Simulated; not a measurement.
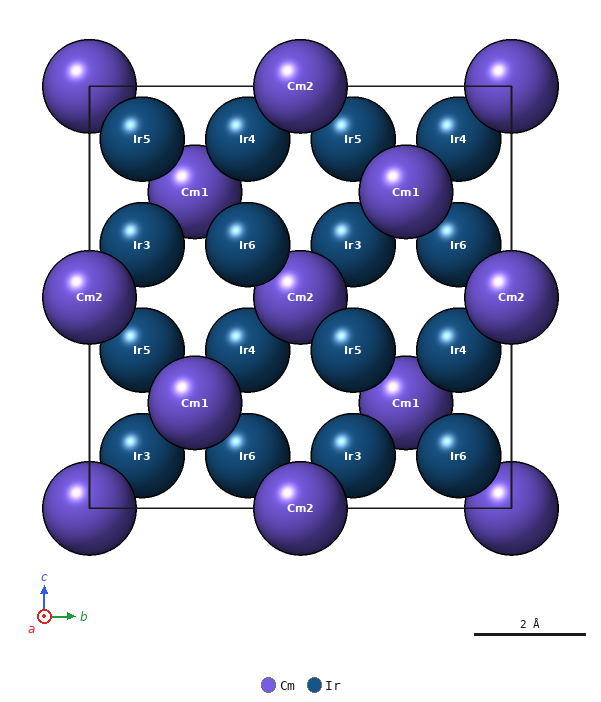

The structure (spheres-only view of the cell 4 times as large as that of the calculation, set on its symmetry axes, along the a axis; atoms are numbered from 1 in the order of the input). An atom can appear more than once, as a periodic image.

**Single-point calculation, with input and output: CmIr2**

The run: single-point calculation of CmIr2 (Fd-3m, 6 atoms in the cell). Method and program: DFT, PBE, plane waves, PAW, Ueff = 4 eV on Cm g.

The structure was built on a prototype by a generator; it need not be a known phase.

**Input**
```yaml
crystal:
  lattice:
    - [0.0, 3.8129823508, 3.8129823508]
    - [3.8129823508, 0.0, 3.8129823508]
    - [3.8129823508, 3.8129823508, 0.0]
  atoms:
    - { symbol: Cm, position: [0.75, 0.75, 0.75], spin: 7.0 }
    - { symbol: Cm, position: [0.5, 0.5, 0.5], spin: 7.0 }
    - { symbol: Ir, position: [0.125, 0.125, 0.125] }
    - { symbol: Ir, position: [0.625, 0.125, 0.125] }
    - { symbol: Ir, position: [0.125, 0.625, 0.125] }
    - { symbol: Ir, position: [0.125, 0.125, 0.625] }
basis:
  ecutwfc: 420
  ecutrho_ratio: 4
kpoints:
  mp_grid: { grid: [8, 8, 8] }
hamiltonian:
  xc: pbe
  hubbard: { sites: [{ species: Cm, l: g, u_eff: 4.0 }] }
scf:
  occupations: { method: gaussian, width: 0.05 }
  max_iter: 60
output:
  forces: true
  stress: true
magnetization:
  spin_polarized: true
```

Launch command:
```bash
dft run input.yaml --threads 4 --pin off --max-ram 8192MiB --backend cpu --events-out ev --progress --plain --runs-dir out
```

**The program's output**
```
Error: YAML parse error: error: line 20 column 12: hamiltonian.hubbard: unknown variant `g`, expected one of `s`, `p`, `d`, `f`
  --> <input>:20:12
   |
18 | hamiltonian:
19 |   xc: pbe
20 |   hubbard: { sites: [{ species: Cm, l: g, u_eff: 4.0 }] }
   |            ^ hamiltonian.hubbard: unknown variant `g`, expected one of `s`, `p`, `d`, `f`
21 | scf:
22 |   occupations: { method: gaussian, width: 0.05 }
   |
```

**What the run reported**

| quantity | value |
| --- | --- |
| outcome | refused by the program |
| space group (tolerance 0.01 Å) | Fd-3m (227) |
| hardware | 4 threads of Arm Neoverse V2, 24 GiB of memory available, shared host |

**Diagnosis**

The input was spoiled on purpose: a U on a shell that isn't there (`hamiltonian.hubbard`). The program refused the input: “YAML parse error: error: line 20 column 12: hamiltonian.hubbard: unknown variant `g`, expected one of `s`, `p`, `d`, `f` --> <input>:20:12 | 18 | hamiltonian: 19 | xc: pbe 20 | hubbard: { sites: [{ species: Cm, l: g, u_eff: 4.0 }] } | ^ hamiltonian.hubbard: unknown variant `g`, expected one of `s`, `p`, `d`, `f` 21 | …”
